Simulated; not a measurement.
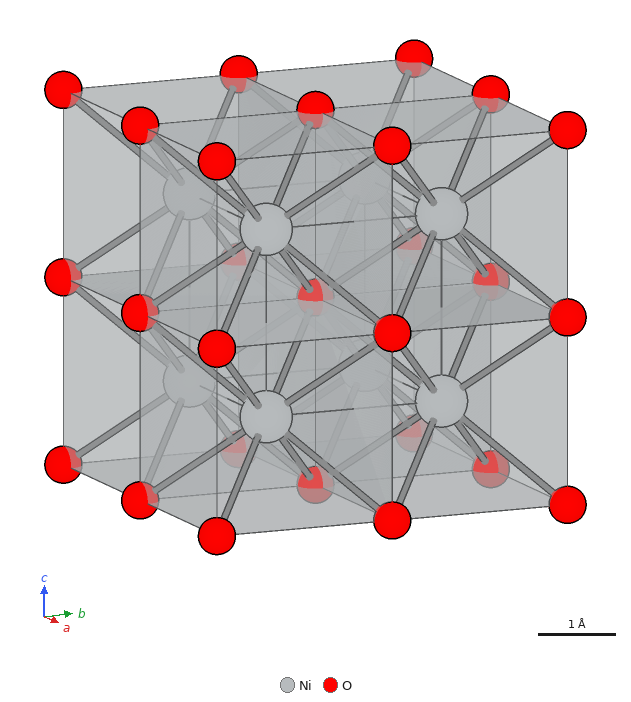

**Figure 1.** The structure as given in the input (polyhedral view of the cell of the calculation, seen slightly off an axis; polyhedra are completed across the faces of the cell).

# Run report: NiO, single-point calculation (part 1 of 3)

NiO (Pm-3m, 2 atoms in the cell), computed with DFT PBEsol+U, spin-orbit coupling, plane waves, PAW, Ueff = 1 eV on Ni atom 1 d.

The structure was built on a prototype by a generator; it need not be a known phase. It belongs to a series of runs on one base structure; here: spin-orbit coupling, direction held. Figures and captions count atoms from 1; the log counts them from 0 in places.

## Log
```
Warning: crystal.symmetry: narrowed to the stabiliser of the occupation matrices — unitary ops 6 → 2, anti-unitary 6 → 2; lowered by the specified shell (site 0, l: d); largest admitted image defect 1.3e-15, smallest excluded 7.5e-1 — at a splitting's scale: the group the occupation matrices' own texture admits
Warning: output.stress: scf.convergence.dr2_threshold = 1e-7 eV (the SCF's general default) is looser than the 2e-10 eV advised for a printed stress (1e-10 eV for each atom of the cell: 2). What an SCF threshold leaves in a stress goes as its square root, and in the free energy as the threshold itself, and one threshold admits the most on a small cell: of the crystals measured, under no hybrid functional and no lock of the moments, on runs that ended without the residual-converged pass, on stresses that held no estimate of that error, the worst erred by over 100 MPa in a component at 1e-7 eV an atom and by under 5 at 1e-10. Set scf.convergence.dr2_threshold to 2e-10 eV or tighter. The threshold is an SCF's pass mark: one that does not reach it within its budget of iterations ends unconverged, or closes short of it on a stop that the run arms, and scf.convergence.dr2_threshold's page says what that costs each kind of run
Warning: output.stress: the lock of the moments that magnetization.spin_locking holds to the close lets an SCF meet its threshold on dr2 anywhere within the lock's freeze window, and the stress can move with the moments there: no threshold on dr2 bounds that. The window is the square root of the freeze energy over magnetization.spin_locking.lambda. Set magnetization.spin_locking.freeze_energy_tol to 1e-7 of magnetization.spin_locking.lambda or tighter (1e-7 eV at magnetization.spin_locking.lambda's default), and hold the SCF's own gates tight with it: the threshold on dr2 and, on a non-collinear run, whose gate on the magnetisation can be let go, scf.convergence.magnetization_residual_energy_tol, under 2e-7 eV over the cell's volume in cubic angstroms (a run under these bars is not thereby shown to hold its stress)
Ni: projections on atomic orbitals take those of the free atom [Ne] 3s2 3p6 3d8 4s2, of charge +0.00 (hamiltonian.pseudopotentials.projection_atoms); the dataset's partial waves leave at most 2.0e-9 of an orbital's norm unspanned inside its sphere
O: projections on atomic orbitals take those of the free atom [He] 2s2 2p4, of charge +0.00 (hamiltonian.pseudopotentials.projection_atoms); the dataset's partial waves leave at most 1.5e-11 of an orbital's norm unspanned inside its sphere
Engine: dft, aarch64-unknown-linux-gnu
Pseudopotentials: kind: paw_fr
Pseudopotential: Ni, paw_fr, valence charge 18, recommended cutoff 420 eV (normal), Ni.paw#standard-fr
Pseudopotential: O, paw_fr, valence charge 6, recommended cutoff 420 eV (normal), O.paw#standard-fr
Functional definition: PBEsol
  exchange = pbesol_x
  correlation = pbesol_c
Crystal: 2 atoms, lattice volume = 15.712 Å³
Basis set: ecut = 420 eV, 305 PW (Γ), exchange–correlation on 36×36×36 points (8 copies of the dense FFT grid, shifted against one another)
Bands: 32, of which v1, the nominal top of the filled ones, is band 24 counted from 1 (23 counted from 0)
Symmetry: 2 space group operations + 2 with time reversal
k-points: 100 of 343 (time reversal used)
Projection manifold: j_resolved (fully-relativistic pseudo-atomic orbitals)
Non-local potential: Ni, projectors of the file, l = 0: 3, l = 1: 4, l = 2: 6, l = 3: 2
Non-local potential: O, projectors of the file, l = 0: 2, l = 1: 4, l = 2: 2
PAW form: soft (Blöchl's): semilocal exchange-correlation on the pseudo side does not see the compensation charge
PAW frozen core: Ni, regenerated for the run's functional, and the local potential with it (the file was generated under x = pbe(κ = 0.804, μ = 0.2195149727645171), c = pbe(β = 0.06672455060314922))
PAW frozen core: O, regenerated for the run's functional, and the local potential with it (the file was generated under x = pbe(κ = 0.804, μ = 0.2195149727645171), c = pbe(β = 0.06672455060314922))
PAW one-centre angular grid: Ni, 590 points (default); XC on 64 Gauss nodes
PAW one-centre angular grid: O, 110 points (default); XC on 64 Gauss nodes
Initial density: superposition of atomic densities (chi_scale 0.1, normalization cell, long waves kept (reshape's long-wave potential 0.00 eV rms))
Starting moments: Σ|m| = 2 μB on 1 of 2 sites
Initial wavefunctions: pseudopotential atomic-orbital guess
Functional: x = pbesol(κ = 0.804, μ = 0.12345679012345678), c = pbesol(β = 0.046)
```

The run behind this (2 atoms in its input) took 30 s on 2 threads of Arm Neoverse V2, with a peak memory of 0.5 GiB. Command: `dft run input.yaml --threads 2 --pin off --max-ram 3072MiB --backend cpu --events-out ev --progress --plain --runs-dir out`. The host was shared, so the time is rough. The program was a development build.
